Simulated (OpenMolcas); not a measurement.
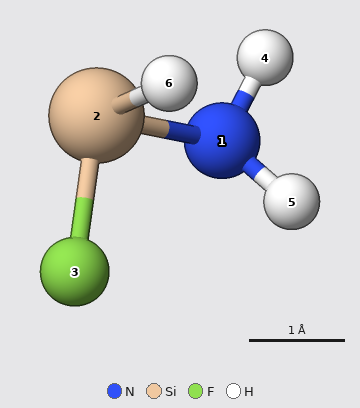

**Figure 1.** The structure as given in the input (ball-and-stick view, seen at a tilt; atoms are numbered from 1 in the order of the input). Bond lengths as drawn: F–Si 1.72 Å, H–N 1.01 to 1.02 Å, H–Si 1.56 Å and N–Si 1.79 Å.

## Single-point calculation of SiNH₃F (charge −1) (part 1 of 4)

System: SiNH₃F, charge −1, SMILES N[SiH-]F.
Method: CCSD/Ahlrichs_VDZ, RHF (OpenMolcas 26.06).

The geometry comes from this level: GFN2-xTB.

## Input file
```
* FH3NSi CCSD
&gateway
coord
6
bohr
N     -1.33465687     0.12113144    -1.24034064
Si    -0.03477096    -1.08215167     1.63278006
F      2.53935727    -2.57529987     0.33140127
H     -2.68603782     1.43556825    -0.89491760
H     -0.06060352     0.92126038    -2.44978426
H      1.57673079     1.17949146     2.62086116
basis
Ahlrichs_VDZ
group
NoSym
&seward
&scf
charge
-1
prorbitals
1
&rasscf
fileorb
$Project.ScfOrb
spin
1
nactel
0 0 0
inactive
17
ras2
0
outorbitals
Canonical
orblisting
Few
&motra
jobiph
frozen
7
&ccsdt
ccsd
iterations
50
shift
0.1 0.1
```

Hardware: 1 thread of Arm Neoverse V1, 24 GiB of memory available, shared host.

Launch command:
```bash
export MOLCAS_MEM=1860
pymolcas mol.input > mol.log
```

## Log
```
--- Start Module: gateway ---

                                              &GATEWAY

                       available to each process: 1.9 GB of memory, 1 thread

++    Symmetry information:
      ---------------------

                    Character Table for C1

                             E
                    a        1  x, y, xy, Rz, z, xz, Ry, yz, Rx, I
--

++    Basis set information:
      ----------------------

      Basis set label: N.AHLRICHS_VDZ.........

      Electronic valence basis set:
      ------------------
      Associated Effective Charge   7.000000 au
      Associated Actual Charge      7.000000 au
      Nuclear Model: Point charge

      Shell  nPrim  nBasis  Cartesian Spherical Contaminant
         s       7       3        X
         p       4       2        X

      Basis set label: SI.AHLRICHS_VDZ.........

      Electronic valence basis set:
      ------------------
      Associated Effective Charge  14.000000 au
      Associated Actual Charge     14.000000 au
      Nuclear Model: Point charge

      Shell  nPrim  nBasis  Cartesian Spherical Contaminant
         s      10       4        X
         p       7       3        X

      Basis set label: F.AHLRICHS_VDZ.........

      Electronic valence basis set:
      ------------------
      Associated Effective Charge   9.000000 au
      Associated Actual Charge      9.000000 au
      Nuclear Model: Point charge

      Shell  nPrim  nBasis  Cartesian Spherical Contaminant
         s       7       3        X
         p       4       2        X

      Basis set label: H.AHLRICHS_VDZ.........

      Electronic valence basis set:
      ------------------
      Associated Effective Charge   1.000000 au
      Associated Actual Charge      1.000000 au
      Nuclear Model: Point charge

      Shell  nPrim  nBasis  Cartesian Spherical Contaminant
         s       4       2        X
--

++    Molecular structure info:
      -------------------------

                    ************************************************
                    **** Cartesian Coordinates / bohr, angstrom ****
                    ************************************************

     Center  Label                x              y              z                     x              y              z
        1      N1              -1.334657       0.121131      -1.240341             -0.706270       0.064100      -0.656360
        2      SI2             -0.034771      -1.082152       1.632780             -0.018400      -0.572650       0.864030
        3      F3               2.539357      -2.575300       0.331401              1.343770      -1.362790       0.175370
        4      H4              -2.686038       1.435568      -0.894918             -1.421390       0.759670      -0.473570
        5      H5              -0.060604       0.921260      -2.449784             -0.032070       0.487510      -1.296370
        6      H6               1.576731       1.179491       2.620861              0.834370       0.624160       1.386900

                    ***************************************
                    *    InterNuclear Distances / bohr    *
                    ***************************************

               1 N1            2 SI2           3 F3            4 H4            5 H5            6 H6
    1 N1       0.000000
    2 SI2      3.375265        0.000000
    3 F3       4.974847        3.247955        0.000000
    4 H4       1.916583        4.444928        6.700423        0.000000
    5 H5       1.930330        4.547709        5.169209        3.094354        0.000000
    6 H6       4.950271        2.947587        4.501859        5.531498        5.334697        0.000000

                    *******************************************
                    *    InterNuclear Distances / angstrom    *
                    *******************************************

               1 N1            2 SI2           3 F3            4 H4            5 H5            6 H6
    1 N1       0.000000
    2 SI2      1.786114        0.000000
    3 F3       2.632576        1.718744        0.000000
    4 H4       1.014212        2.352155        3.545711        0.000000
    5 H5       1.021486        2.406544        2.735428        1.637462        0.000000
    6 H6       2.619571        1.559796        2.382281        2.927143        2.823000        0.000000

                    **************************************
                    *    Valence Bond Angles / degree    *
                    **************************************
                          Atom centers                 Phi
                      4 H4       1 N1       5 H5       107.10
--

            Nuclear Potential Energy            105.93745039 au

--- Stop Module: gateway /rc=_RC_ALL_IS_WELL_ ---

--- Start Module: seward ---

                                              &SEWARD

                       available to each process: 1.9 GB of memory, 1 thread

               SEWARD will generate:
                  Multipole Moment integrals up to order  2
                  Kinetic Energy integrals
                  Nuclear Attraction integrals (point charge)
                  One-Electron Hamiltonian integrals
                  Velocity integrals
                  Orbital angular momentum around (  0.4282  -1.1553   0.5293 )
                  Velocity quadrupole around (  0.4282  -1.1553   0.5293 )
                  Two-Electron Repulsion integrals

                   Integrals are discarded if absolute value <: 1.00E-14
                   Integral cutoff threshold is set to       <: 1.00E-16

            Nuclear Potential Energy            105.93745039 au

      Basis set specifications :
      Symmetry species         a
      Basis functions           37

--- Stop Module: seward /rc=_RC_ALL_IS_WELL_ ---

--- Start Module: scf ---

                                                &SCF

                       available to each process: 1.9 GB of memory, 1 thread

++    Input section:
      --------------

      Header of the integral files:

      Cartesian coordinates in angstrom:
      -----------------------------------------------------
      No.  Label        X            Y            Z
      -----------------------------------------------------
       1   N1        -0.70627000   0.06410000  -0.65636000
       2   SI2       -0.01840000  -0.57265000   0.86403000
       3   F3         1.34377000  -1.36279000   0.17537000
       4   H4        -1.42139000   0.75967000  -0.47357000
       5   H5        -0.03207000   0.48751000  -1.29637000
       6   H6         0.83437000   0.62416000   1.38690000
      -----------------------------------------------------
      Nuclear repulsion energy =  105.93745039
--

++    Orbital specifications:
      -----------------------

      Symmetry species               1
                                     a
      Frozen orbitals                0
      Aufbau                        17
      Start temperature = 0.500
      End temperature   = 0.010
      Temperature Factor= 0.460
      Deleted orbitals               0
      Total number of orbitals      37
      Number of basis functions     37
--

      Molecular charge                          -1.000

++    Optimization specifications:
      ----------------------------

      SCF Algorithm: Conventional
      Minimized density differences are used
      Number of density matrices in core                 5
      Maximum number of NDDO SCF iterations            400
      Maximum number of HF SCF iterations              400
      Threshold for SCF energy change             1.00E-09
      Threshold for density matrix                1.00E-04
      Threshold for Fock matrix                   1.50E-04
      Threshold for linear dependence             1.00E-09
      Threshold at which DIIS is turned on        1.50E-01
      Maximum depth in the DIIS procedure                5
      Maximum depth in the BFGS Hessian update          30
      Threshold at which QNR/C2DIIS is turned on  7.50E-02
      Threshold for Norm(delta) (QNR/C2DIIS)      1.00E-03
      All orbitals punched on: SCFORB
--

      Input vectors read from INPORB
      Orbital file label: *Guess orbitals

++ Convergence information
                                   SCF        iterations: Energy and convergence statistics

Iter     Tot. SCF        One-elec.       Two-elec.     Energy      Max Dij or  Max Fij      DNorm      TNorm      AccCon     Time
         Energy          Energy          Energy        Change      Delta Norm                                                in Sec.
   1  -439.681235876  -831.260468032   285.641781767   0.00E+00    2.19E-01*   3.32E-01*    8.86E+00   1.04E+02   None         0.
   2  -440.869516627  -830.269638558   283.462671543  -1.19E+00*   2.40E-01*   3.94E-01*    1.16E+01   1.03E+02   EDIIS        0.
   3  -441.717942954  -829.771165141   282.115771798  -8.48E-01*   1.44E-01*   2.45E-01*    4.68E+00   1.03E+02   EDIIS        0.
   4  -444.041183575  -837.165389726   287.186755762  -2.32E+00*   1.47E-01*   2.73E-01*    4.34E+00   1.04E+02   EDIIS        0.
   5  -444.245161030  -834.462611620   284.280000201  -2.04E-01*   1.08E-01*   2.45E-01*    1.43E+00   1.03E+02   EDIIS        0.
   6  -444.284534265  -835.477850231   285.255865577  -3.94E-02*   3.00E-02*   6.97E-02*    4.96E-01   1.03E+02   EDIIS        0.
   7  -444.306292652  -835.085027587   284.841284546  -2.18E-02*   2.06E-02*   3.32E-02*    1.75E-01   1.03E+02   EDIIS        0.
   8  -444.307924288  -835.232317377   284.986942701  -1.63E-03*   6.46E-03*   1.86E-02*    2.14E-02   1.03E+02   EDIIS        0.

       Fermi aufbau procedure completed!
      nOcc=   17

   9  -444.308849457  -835.156646500   284.910346654  -9.25E-04*   1.44E-03*   4.30E-03*    5.18E-03   1.03E+02   c2DIIS       0.
  10  -444.308957441  -835.175383415   284.928975585  -1.08E-04*   7.43E-04    1.64E-04*    8.43E-04   1.03E+02   QNRc2DIIS    0.
  11  -444.308958501  -835.174851362   284.928442472  -1.06E-06*   6.46E-04    8.80E-05     2.57E-04   1.03E+02   QNRc2DIIS    0.
  12  -444.308958791  -835.175031153   284.928621972  -2.91E-07*   3.08E-05    1.48E-05     1.93E-04   1.03E+02   QNRc2DIIS    0.
  13  -444.308958794  -835.174749932   284.928340749  -3.05E-09*   3.99E-05    6.90E-06     3.94E-05   1.03E+02   QNRc2DIIS    0.
  14  -444.308958795  -835.174748981   284.928339796  -1.29E-09*   4.58E-06    7.13E-07     5.04E-05   1.03E+02   QNRc2DIIS    0.
  15  -444.308958795  -835.174765049   284.928355865  -1.96E-11    7.98E-07    3.83E-07     7.21E-04   1.03E+02   QNRc2DIIS    0.

       Convergence after  15 Iterations
--

 *****************************************************************************************************************************
 *                                             SCF/KS-DFT Program, Final results                                             *
 *                                                       Final Results                                                       *
 *****************************************************************************************************************************

::    Total SCF energy                               -444.3089587955
      One-electron energy                            -835.1747650491
      Two-electron energy                             284.9283558646
      Nuclear repulsion energy                        105.9374503890
      Kinetic energy (interpolated)                   444.1932516864
      Virial theorem                                    1.0002604882
      Total spin, S(S+1)                                0.0000000000
      Total spin, S                                     0.0000000000
      Max non-diagonal density matrix element           0.0000005257
      Max non-diagonal Fock matrix element              0.0000000114

      All orbitals with orbital energies smaller than  E(LUMO)+0.5 are printed

++    Molecular orbitals:
      -------------------

      Title: SCF orbitals

      Molecular orbitals for symmetry species 1: a

          Orbital            1         2         3         4         5         6         7         8         9        10
          Energy          -68.5508  -25.9948  -15.3270   -5.9180   -4.0269   -4.0259   -4.0243   -1.2684   -0.9165   -0.4889
          Occ. No.          2.0000    2.0000    2.0000    2.0000    2.0000    2.0000    2.0000    2.0000    2.0000    2.0000

        1 N1     1s        -0.0000   -0.0000    0.9908   -0.0002    0.0004   -0.0005    0.0003    0.0070    0.2610   -0.0146
        2 N1     2s        -0.0006   -0.0007   -0.0339   -0.0006    0.0006   -0.0006    0.0010    0.0159    0.5099   -0.0358
        3 N1     *s         0.0022    0.0027    0.0201    0.0023   -0.0007    0.0009   -0.0023   -0.0044    0.3436    0.0264
        4 N1     2px       -0.0000    0.0001    0.0006    0.0001    0.0000    0.0003   -0.0003   -0.0049   -0.0206   -0.1039
        5 N1     *px        0.0006    0.0010    0.0012    0.0006    0.0009    0.0010   -0.0009   -0.0023    0.0215    0.0736
        6 N1     2py        0.0001   -0.0000    0.0017    0.0000   -0.0000   -0.0002    0.0000    0.0019   -0.0818    0.1395
        7 N1     *py       -0.0000   -0.0004    0.0012    0.0002   -0.0006   -0.0002   -0.0000    0.0003    0.0188   -0.0805
        8 N1     2pz       -0.0000    0.0001    0.0006    0.0002   -0.0004    0.0004   -0.0002   -0.0036   -0.0193   -0.1444
        9 N1     *pz        0.0010    0.0009    0.0015    0.0008   -0.0005    0.0013   -0.0004   -0.0031    0.0355    0.0965
       10 SI2    1s         0.9949   -0.0000    0.0000    0.2947   -0.0005   -0.0009    0.0038    0.0096    0.0126    0.0447
       11 SI2    2s        -0.0196   -0.0003   -0.0000    1.0278   -0.0019   -0.0034    0.0145    0.0545    0.0758    0.2799
       12 SI2    3s        -0.0081    0.0002   -0.0008   -0.0276    0.0002   -0.0013    0.0058    0.0648    0.1029    0.4515
       13 SI2    *s         0.0032   -0.0069   -0.0038    0.0096   -0.0021   -0.0032   -0.0040    0.0037   -0.0222    0.0098
       14 SI2    2px        0.0001    0.0000    0.0000   -0.0075   -0.6883    0.3440    0.6189   -0.0320    0.0163   -0.0369
       15 SI2    3px       -0.0003   -0.0004    0.0002   -0.0014   -0.0283    0.0135    0.0237    0.0306   -0.0179    0.0620
       16 SI2    *px       -0.0001   -0.0030    0.0001    0.0005    0.0045   -0.0035   -0.0045   -0.0001    0.0022   -0.0251
       17 SI2    2py        0.0000   -0.0000   -0.0000   -0.0038    0.7007    0.4519    0.5293    0.0175   -0.0201   -0.0074
       18 SI2    3py       -0.0001    0.0006   -0.0003   -0.0008    0.0285    0.0179    0.0198   -0.0159    0.0260    0.0162
       19 SI2    *py        0.0000   -0.0013   -0.0012    0.0008   -0.0058   -0.0049   -0.0042    0.0049   -0.0038    0.0025
       20 SI2    2pz       -0.0002   -0.0001    0.0001    0.0085   -0.0989    0.8079   -0.5593    0.0177    0.0364    0.0371
       21 SI2    3pz        0.0008    0.0006    0.0004    0.0021   -0.0038    0.0323   -0.0217   -0.0193   -0.0479   -0.0559
       22 SI2    *pz        0.0006    0.0022    0.0023   -0.0000    0.0011   -0.0051    0.0030   -0.0024    0.0110    0.0276
       23 F3     1s        -0.0000    0.9902   -0.0000   -0.0002   -0.0007   -0.0003    0.0004    0.3027   -0.0167   -0.0559
       24 F3     2s        -0.0005   -0.0330   -0.0003   -0.0002   -0.0009   -0.0006    0.0006    0.5870   -0.0317   -0.1195
       25 F3     *s         0.0012    0.0142    0.0011    0.0004   -0.0002    0.0008    0.0000    0.4825   -0.0362   -0.1125
       26 F3     2px       -0.0001   -0.0009    0.0001   -0.0004   -0.0009   -0.0004    0.0006    0.0440    0.0129    0.2977
       27 F3     *px       -0.0010   -0.0015    0.0000   -0.0008   -0.0009   -0.0005    0.0010   -0.0400   -0.0013   -0.2138
       28 F3     2py        0.0001    0.0006   -0.0000    0.0002    0.0005    0.0001   -0.0005   -0.0267   -0.0099   -0.2142
       29 F3     *py        0.0007    0.0012    0.0001    0.0005    0.0006    0.0004   -0.0006    0.0237    0.0021    0.1551
       30 F3     2pz        0.0001    0.0005    0.0000    0.0002    0.0005   -0.0000   -0.0002   -0.0216    0.0031   -0.1304
       31 F3     *pz        0.0005    0.0007   -0.0000    0.0004    0.0005    0.0001   -0.0005    0.0198   -0.0051    0.0921
       32 H4     1s        -0.0003   -0.0001    0.0004   -0.0002    0.0006   -0.0001    0.0003    0.0024    0.1851   -0.1318
       33 H4     *s        -0.0005    0.0003   -0.0033   -0.0009    0.0024    0.0003    0.0002   -0.0022    0.0034   -0.0370
       34 H5     1s        -0.0003   -0.0003    0.0002   -0.0003    0.0000   -0.0002    0.0006    0.0044    0.1756   -0.0778
       35 H5     *s        -0.0003    0.0009   -0.0031   -0.0010    0.0000   -0.0001    0.0020    0.0025    0.0019   -0.0137
       36 H6     1s         0.0008    0.0003    0.0002    0.0009   -0.0001   -0.0007   -0.0010    0.0032    0.0081    0.1241
       37 H6     *s        -0.0006    0.0029    0.0011   -0.0016    0.0014    0.0041    0.0028   -0.0038    0.0068    0.0834

          Orbital           11        12        13        14        15        16        17        18        19        20
          Energy           -0.4425   -0.3918   -0.3864   -0.3504   -0.2844   -0.1992   -0.0627    0.3424    0.3772    0.4231
          Occ. No.          2.0000    2.0000    2.0000    2.0000    2.0000    2.0000    2.0000    0.0000    0.0000    0.0000
```

Time and hardware: the OpenMolcas run behind this (6 atoms in its input) needed 3.6 s on one thread of Arm Neoverse V1. The machine was shared with other jobs.
